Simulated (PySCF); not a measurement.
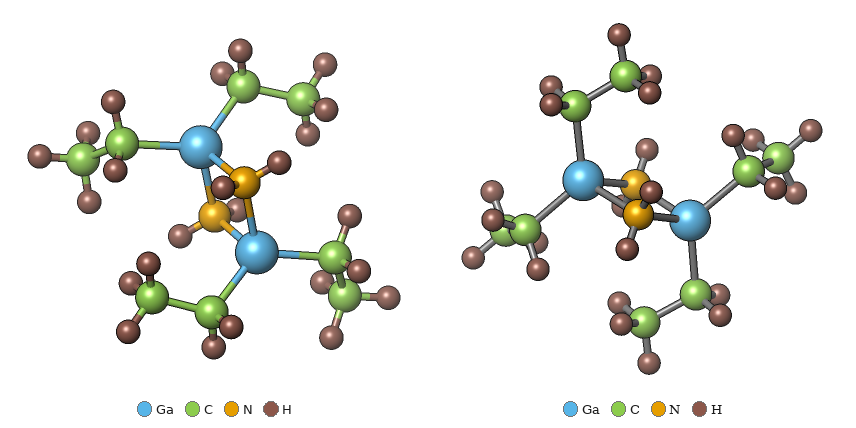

Two views of one molecule.

Computed geometry: PBE0-D3(BJ)/def2-SVP optimisation. No frequency run is at hand to confirm it as a minimum.

Give the formula.

C8H24Ga2N2, 36 atoms: 8 carbon, 24 hydrogen, 2 gallium and 2 nitrogen.

Count the bonded pairs by element.

20 C–H, 4 C–C, 4 Ga–N, 4 N–H, 4 C–Ga. Sticks follow a distance rule.

The PBE0-D3(BJ)/def2-SVP geometry optimisation behind this (36 atoms in its input) took 10 min of wall time on 2 threads of Intel Xeon 6975P-C, with a peak memory of 3.6 GiB. The host was shared with other jobs.
